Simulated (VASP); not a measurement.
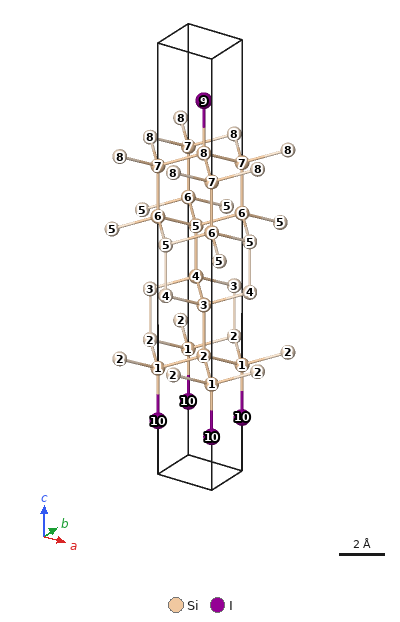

Figure 1. The starting structure (ball-and-stick view of the cell of the calculation, seen slightly off an axis; neighbours outside the cell are drawn fainter; atoms are numbered from 1 in the order of the input). Near neighbours in the crystal (not all of them lie inside the picture): Si has 1 I at 2.46 Å and 3 Si at 2.37 Å; Si has 4 Si at 2.37 Å; I has 1 Si at 2.46 Å.

Geometry relaxation, with input and output: Si₄I (part 1 of 3)

Si₄I (slab, 10 atoms in the cell), computed with Kohn-Sham DFT of a periodic cell, PBE, VASP PAW PBE potentials, recommended, no spin polarisation (VASP 6.6.1).

OSZICAR:
```
N       E                     dE             d eps       ncg     rms          rms(c)
DAV:   1     0.185365283423E+03    0.18537E+03   -0.17601E+04   580   0.129E+03
DAV:   2    -0.304406591080E+02   -0.21581E+03   -0.20968E+03   741   0.193E+02
DAV:   3    -0.470150665569E+02   -0.16574E+02   -0.15922E+02   752   0.523E+01
DAV:   4    -0.475690185771E+02   -0.55395E+00   -0.55184E+00   846   0.108E+01
DAV:   5    -0.475819605653E+02   -0.12942E-01   -0.12934E-01   779   0.156E+00    0.121E+01
DAV:   6    -0.469924239853E+02    0.58954E+00   -0.57649E-01   795   0.417E+00    0.693E+00
DAV:   7    -0.467653840604E+02    0.22704E+00   -0.84609E-01   671   0.372E+00    0.139E+00
DAV:   8    -0.467735975903E+02   -0.82135E-02   -0.49120E-02   760   0.104E+00    0.651E-01
DAV:   9    -0.467732715447E+02    0.32605E-03   -0.46513E-03   684   0.313E-01    0.407E-01
DAV:  10    -0.467741940529E+02   -0.92251E-03   -0.34170E-03   660   0.263E-01    0.950E-02
DAV:  11    -0.467744826258E+02   -0.28857E-03   -0.51394E-04   686   0.108E-01    0.832E-02
DAV:  12    -0.467745510265E+02   -0.68401E-04   -0.14491E-04   723   0.737E-02    0.200E-02
DAV:  13    -0.467745578108E+02   -0.67843E-05   -0.33316E-05   739   0.295E-02    0.191E-02
DAV:  14    -0.467745580768E+02   -0.26602E-06   -0.19116E-06   832   0.765E-03    0.156E-02
DAV:  15    -0.467745582836E+02   -0.20677E-06   -0.39732E-06   728   0.129E-02    0.211E-03
DAV:  16    -0.467745588992E+02   -0.61556E-06   -0.12583E-06   755   0.507E-03    0.386E-03
DAV:  17    -0.467745590248E+02   -0.12567E-06   -0.48853E-08   448   0.130E-03    0.268E-03
DAV:  18    -0.467745597127E+02   -0.68784E-06   -0.20928E-07   624   0.429E-03    0.283E-03
DAV:  19    -0.467745598016E+02   -0.88908E-07   -0.97487E-08   420   0.167E-03
   1 F= -.46774560E+02 E0= -.46774560E+02  d E =-.467746E+02
       N       E                     dE             d eps       ncg     rms          rms(c)
DAV:   1    -0.467768708532E+02   -0.23111E-02   -0.56215E-02   590   0.111E+00    0.306E-01
DAV:   2    -0.467769035949E+02   -0.32742E-04   -0.39744E-03   728   0.321E-01    0.854E-02
DAV:   3    -0.467769120056E+02   -0.84107E-05   -0.54091E-04   755   0.101E-01    0.410E-02
DAV:   4    -0.467769029568E+02    0.90488E-05   -0.26699E-05   800   0.264E-02    0.285E-02
DAV:   5    -0.467768939995E+02    0.89572E-05   -0.20702E-05   699   0.234E-02    0.101E-02
DAV:   6    -0.467768939543E+02    0.45206E-07   -0.61767E-06   832   0.117E-02    0.825E-03
DAV:   7    -0.467768940077E+02   -0.53362E-07   -0.68673E-07   662   0.378E-03
   2 F= -.46776894E+02 E0= -.46776894E+02  d E =-.233421E-02
       N       E                     dE             d eps       ncg     rms          rms(c)
DAV:   1    -0.467769071485E+02   -0.13194E-04   -0.27071E-04   600   0.772E-02    0.205E-02
DAV:   2    -0.467769074032E+02   -0.25479E-06   -0.18374E-05   723   0.220E-02    0.527E-03
DAV:   3    -0.467769075615E+02   -0.15824E-06   -0.25279E-06   753   0.690E-03    0.333E-03
DAV:   4    -0.467769075822E+02   -0.20706E-07   -0.10212E-07   425   0.176E-03
   3 F= -.46776908E+02 E0= -.46776908E+02  d E =-.234778E-02
       N       E                     dE             d eps       ncg     rms          rms(c)
DAV:   1    -0.467771858241E+02   -0.27826E-03   -0.95971E-03   585   0.394E-01    0.736E-02
DAV:   2    -0.467772332453E+02   -0.47421E-04   -0.58857E-04   736   0.108E-01    0.255E-02
DAV:   3    -0.467772327133E+02    0.53198E-06   -0.27225E-05   738   0.261E-02    0.155E-02
DAV:   4    -0.467772324850E+02    0.22834E-06   -0.33916E-06   736   0.823E-03    0.490E-03
DAV:   5    -0.467772327794E+02   -0.29442E-06   -0.12467E-06   723   0.553E-03    0.258E-03
DAV:   6    -0.467772329675E+02   -0.18809E-06   -0.27259E-07   575   0.235E-03    0.201E-03
DAV:   7    -0.467772330392E+02   -0.71760E-07   -0.81062E-08   468   0.151E-03
   4 F= -.46777233E+02 E0= -.46777233E+02  d E =-.325457E-03
       N       E                     dE             d eps       ncg     rms          rms(c)
DAV:   1    -0.467773233993E+02   -0.90432E-04   -0.83187E-03   585   0.366E-01    0.695E-02
DAV:   2    -0.467773648393E+02   -0.41440E-04   -0.51336E-04   736   0.101E-01    0.232E-02
DAV:   3    -0.467773643553E+02    0.48401E-06   -0.23623E-05   743   0.244E-02    0.143E-02
DAV:   4    -0.467773641740E+02    0.18123E-06   -0.29607E-06   744   0.768E-03    0.459E-03
DAV:   5    -0.467773644258E+02   -0.25175E-06   -0.10821E-06   723   0.513E-03    0.237E-03
DAV:   6    -0.467773645890E+02   -0.16317E-06   -0.23224E-07   527   0.219E-03    0.172E-03
DAV:   7    -0.467773646416E+02   -0.52652E-07   -0.75396E-08   447   0.146E-03
   5 F= -.46777365E+02 E0= -.46777365E+02  d E =-.457059E-03
       N       E                     dE             d eps       ncg     rms          rms(c)
DAV:   1    -0.467773682928E+02   -0.37038E-05   -0.62326E-04   590   0.100E-01    0.195E-02
DAV:   2    -0.467773715751E+02   -0.32823E-05   -0.38700E-05   736   0.276E-02    0.608E-03
DAV:   3    -0.467773716652E+02   -0.90084E-07   -0.17601E-06   746   0.667E-03    0.373E-03
DAV:   4    -0.467773717441E+02   -0.78865E-07   -0.19300E-07   441   0.210E-03
   6 F= -.46777372E+02 E0= -.46777372E+02  d E =-.464162E-03
       N       E                     dE             d eps       ncg     rms          rms(c)
DAV:   1    -0.467774095722E+02   -0.37907E-04   -0.18073E-03   585   0.179E-01    0.199E-02
DAV:   2    -0.467774170664E+02   -0.74942E-05   -0.10603E-04   736   0.515E-02    0.692E-03
DAV:   3    -0.467774167069E+02    0.35951E-06   -0.59224E-06   732   0.119E-02    0.599E-03
DAV:   4    -0.467774168164E+02   -0.10943E-06   -0.80524E-07   710   0.383E-03    0.360E-03
DAV:   5    -0.467774169578E+02   -0.14144E-06   -0.19260E-07   533   0.221E-03    0.638E-04
DAV:   6    -0.467774169724E+02   -0.14619E-07   -0.57839E-08   360   0.123E-03
   7 F= -.46777417E+02 E0= -.46777417E+02  d E =-.452284E-04
```

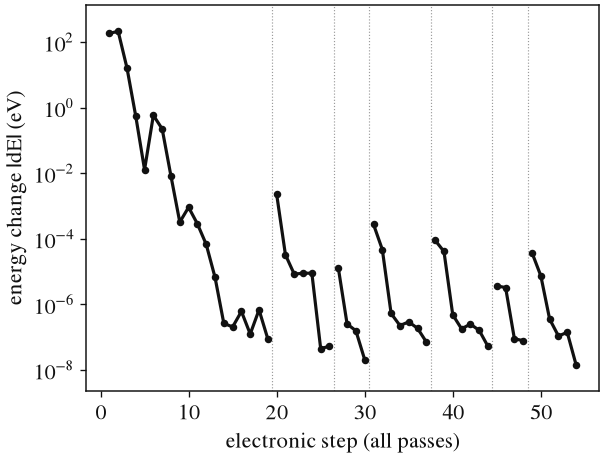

Figure 2. Convergence of the self-consistent field: energy change |dE| against the electronic step. Each stretch between dotted lines is the SCF of one geometry step of a relaxation. The 7 ionic steps take 4 to 19 electronic steps each. The density is held fixed in the first few steps, and dE rises again when its update begins.

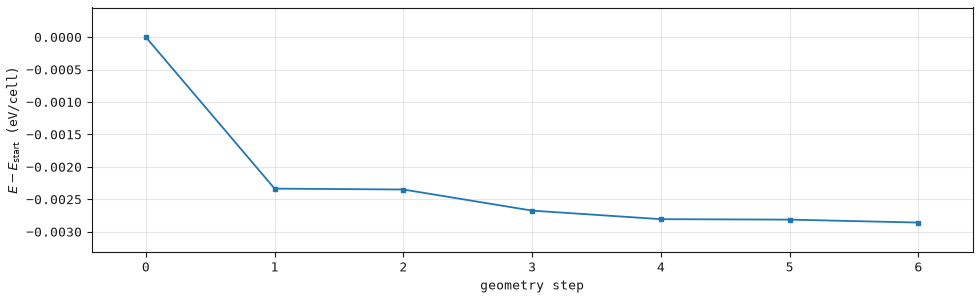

Figure 3. Progress of the relaxation, step by step (steps are counted from 0). The largest moves, 0.010 Å, are those of Si1 and Si8. By element the largest moves are Si 0.010 Å, I 0.004 Å. The cell stays as it was. Among the contacts that change: Si1–Si2 2.368 → 2.362 Å, Si1–I10 2.460 → 2.465 Å, Si2–Si3 2.368 → 2.373 Å. Over 6 geometry steps the energy falls by 2.9 meV per cell of the calculation. Largest force component: 0.17 eV/Å at the start, 0.0066 eV/Å at the end. (Atoms are counted from 1 in the order of the input.)

Parts of OUTCAR:
```
SYSTEM = Si4I
   PREC = Accurate
   ENCUT = 520
   EDIFF = 1E-7
   ISMEAR = 0
   LREAL = .FALSE.
   LASPH = .TRUE.
   NELM = 120
   ISIF = 2
   GGA = PE
   IBRION = 2
   NSW = 90
   EDIFFG = -0.01

 ion  position               nearest neighbor table
   1  0.000  0.000  0.246-   2 2.37   2 2.37   2 2.37  10 2.46
   2  0.667  0.333  0.285-   1 2.37   1 2.37   1 2.37   3 2.37
   3  0.667  0.333  0.402-   4 2.37   4 2.37   4 2.37   2 2.37
   4  0.333  0.667  0.441-   3 2.37   3 2.37   3 2.37   5 2.37
   5  0.333  0.667  0.559-   6 2.37   6 2.37   6 2.37   4 2.37
   6  0.000  0.000  0.598-   7 2.37   5 2.37   5 2.37   5 2.37
   7  0.000  0.000  0.715-   6 2.37   8 2.37   8 2.37   8 2.37
   8  0.667  0.333  0.754-   7 2.37   7 2.37   7 2.37   9 2.46
   9  0.667  0.333  0.876-   8 2.46
  10  0.000  0.000  0.124-   1 2.46

  LATTYP: Found a hexagonal cell.
 ALAT       =     3.8668983000
 C/A-ratio  =     5.2189637260

  Lattice vectors:

 A1 = (   3.8668983000,   0.0000000000,   0.0000000000)
 A2 = (  -1.9334491000,   3.3488322000,   0.0000000000)
 A3 = (   0.0000000000,   0.0000000000,  20.1812019600)

Analysis of symmetry for initial positions (statically):
=====================================================================
 Subroutine PRICEL returns:
 Original cell was already a primitive cell.

 Routine SETGRP: Setting up the symmetry group for a
 hexagonal supercell.

 Subroutine GETGRP returns: Found 12 space group operations
 (whereof  6 operations were pure point group operations)
 out of a pool of 24 trial point group operations.

The static configuration has the point symmetry C_3v.
 The point group associated with its full space group is D_3d.

Analysis of symmetry for dynamics (positions and initial velocities):
=====================================================================
 Subroutine PRICEL returns:
 Original cell was already a primitive cell.

 Routine SETGRP: Setting up the symmetry group for a
 hexagonal supercell.

 Subroutine GETGRP returns: Found 12 space group operations
 (whereof  6 operations were pure point group operations)
 out of a pool of 24 trial point group operations.

The dynamic configuration has the point symmetry C_3v.
 The point group associated with its full space group is D_3d.

 Subroutine INISYM returns: Found 12 space group operations
 (whereof  6 operations are pure point group operations),
 and found     1 'primitive' translations

----------------------------------------------------------------------------------------

                                     Primitive cell

  volume of cell :     261.3384

  direct lattice vectors                    reciprocal lattice vectors
     3.866898300  0.000000000  0.000000000     0.258605198  0.149305775  0.000000000
    -1.933449100  3.348832200  0.000000000     0.000000000  0.298611558  0.000000000
     0.000000000  0.000000000 20.181201960     0.000000000  0.000000000  0.049551063

  length of vectors
     3.866898300  3.866898308 20.181201960     0.298611558  0.298611558  0.049551063

  position of ions in fractional coordinates (direct lattice)
     0.000000000  0.000000000  0.245773270
     0.666667000  0.333333000  0.284885460
     0.666667000  0.333333000  0.402222020
     0.333333000  0.666667000  0.441334210
     0.333333000  0.666667000  0.558670770
     0.000000000  0.000000000  0.597782960
     0.000000000  0.000000000  0.715114540
     0.666667000  0.333333000  0.754226730
     0.666667000  0.333333000  0.876122340
     0.000000000  0.000000000  0.123877660

  ion indices of the primitive-cell ions
   primitive index   ion index
                 1           1
                 2           2
                 3           3
                 4           4
                 5           5
                 6           6
                 7           7
                 8           8
                 9           9
                10          10

----------------------------------------------------------------------------------------

 KPOINTS: Automatic mesh

Automatic generation of k-mesh.
 Grid dimensions read from file:
 generate k-points for:    8    8    1

 Generating k-lattice:

  Cartesian coordinates                     Fractional coordinates (reciprocal lattice)
     0.032325650  0.018663222  0.000000000     0.125000000  0.000000000  0.000000000
     0.000000000  0.037326445  0.000000000     0.000000000  0.125000000  0.000000000
     0.000000000  0.000000000  0.049551063     0.000000000  0.000000000  1.000000000

  Length of vectors
     0.037326445  0.037326445  0.049551063

  Shift w.r.t. Gamma in fractional coordinates (k-lattice)
     0.000000000  0.000000000  0.000000000

 Subroutine IBZKPT returns following result:
 ===========================================

 Found     10 irreducible k-points:

 Following reciprocal coordinates:
            Coordinates               Weight
  0.000000  0.000000  0.000000      1.000000
  0.125000  0.000000  0.000000      6.000000
  0.250000  0.000000  0.000000      6.000000
  0.375000  0.000000  0.000000      6.000000
  0.500000  0.000000  0.000000      3.000000
  0.125000  0.125000  0.000000      6.000000
  0.250000  0.125000  0.000000     12.000000
  0.375000  0.125000  0.000000     12.000000
  0.250000  0.250000  0.000000      6.000000
  0.375000  0.250000  0.000000      6.000000
   k-points           NKPTS =     10   k-points in BZ     NKDIM =     10   number of bands    NBANDS=     29
   number of dos      NEDOS =    301   number of ions     NIONS =     10
   total plane-waves  NPLWV = 135000
   dimension x,y,z NGX =    30 NGY =   30 NGZ =  150
   dimension x,y,z NGXF=    60 NGYF=   60 NGZF=  300
   ions per type =               8   2
   NGX,Y,Z   is equivalent  to a cutoff of  12.90, 12.90, 12.36 a.u.
   NGXF,Y,Z  is equivalent  to a cutoff of  25.80, 25.80, 24.71 a.u.
 SYSTEM =  Si4I
   PREC   = accura    normal or accurate (medium, high low for compatibility)
   ISTART =      0    job   : 0-new  1-cont  2-samecut
   ICHARG =      2    charge: 1-file 2-atom 10-const
   ISPIN  =      1    spin polarized calculation?
   LNONCOLLINEAR =      F non collinear calculations
   LSORBIT =      F    spin-orbit coupling
   LASPH  =      T    aspherical Exc in radial PAW
   ENCUT  =  520.0 eV  38.22 Ry    6.18 a.u.   7.19  7.19 37.52*2*pi/ulx,y,z
   NELM   =    120;   NELMIN=  2; NELMDL= -5     # of ELM steps
   EDIFF  = 0.1E-06   stopping-criterion for ELM
   LREAL  =      F    real-space projection
   EDIFFG = -.1E-01   stopping-criterion for IOM
   NSW    =     90    number of steps for IOM
   IBRION =      2    ionic relax: 0-MD 1-quasi-New 2-CG
   NFREE  =      1    steps in history (QN), initial steepest desc. (CG)
   ISIF   =      2    stress and relaxation
   ISYM   =      2    0-nonsym 1-usesym 2-fastsym
   POTIM  = 0.5000    time-step for ionic-motion
   TEBEG  =    0.0;   TEEND  =   0.0 temperature during run
   PSTRESS=    0.0 pullay stress
   NELECT =      46.0000    total number of electrons
   NUPDOWN=      -1.0000    fix difference up-down
   EMIN   =  10.00;   EMAX   =-10.00  energy-range for DOS
   EFERMI =   0.00;   METHOD = LEGACY
   ISMEAR =     0;   SIGMA  =   0.03  broadening in eV -4-tet -1-fermi 0-gaus
   EFERMI_NEDOS =   21; number of points for ismear=-14 and -15
   IALGO  =     38    algorithm
   IMIX   =      4    mixing-type and parameters
     AMIX     =   0.40;   BMIX     =  1.00
     AMIX_MAG =   1.60;   BMIX_MAG =  1.00
  volume/ion in A,a.u.               =      26.13       176.36
  Fermi-wavevector in a.u.,A,eV,Ry     =   0.917472  1.733772 11.452783  0.841756
  Thomas-Fermi vector in A             =   2.042445
   LORBIT       =      0    0 simple, 1 ext, 2 COOP (PROOUT), +10 PAW based schemes
   GGA     = PE    functional components
   LHFCALC =     F    Hartree Fock is set to
   AEXX    =    0.0000 exact exchange contribution
   IVDW    =     0    specifies the selected vdW correction
   LEPSILON=     F    determine dielectric tensor
   LRPA    =     F    only Hartree local field effects (RPA)
 conjugate gradient relaxation of ions
 non-spin polarized calculation
 Gauss-broadening in eV      SIGMA  =   0.03
  energy-cutoff  :      520.00
  volume of cell :      261.34
 maximum number of plane-waves:      7079
 NGX is ok and might be reduce to    30
   NGX = 15   NGY = 15   NGZ = 75

--------------------------------------- Ionic step        1  -------------------------------------------

 number of electron      46.0000001 magnetization

 Free energy of the ion-electron system (eV)
  ---------------------------------------------------
  ext. energy  EPLUGINS =         0.00000000
  ---------------------------------------------------
  free energy    TOTEN  =       -46.77455980 eV

  energy without entropy =      -46.77455980  energy(sigma->0) =      -46.77455980

------------------------ aborting loop because EDIFF is reached ----------------------------------------
```

Run time: the PBE relaxation behind this (10 atoms in its input) took 3.7 min of wall time on 4 MPI ranks of AMD EPYC 7R43 (Zen 3). Launch command: `mpirun -np 4 vasp_std > vasp.out`. The host was shared with other jobs, which can slow a run.
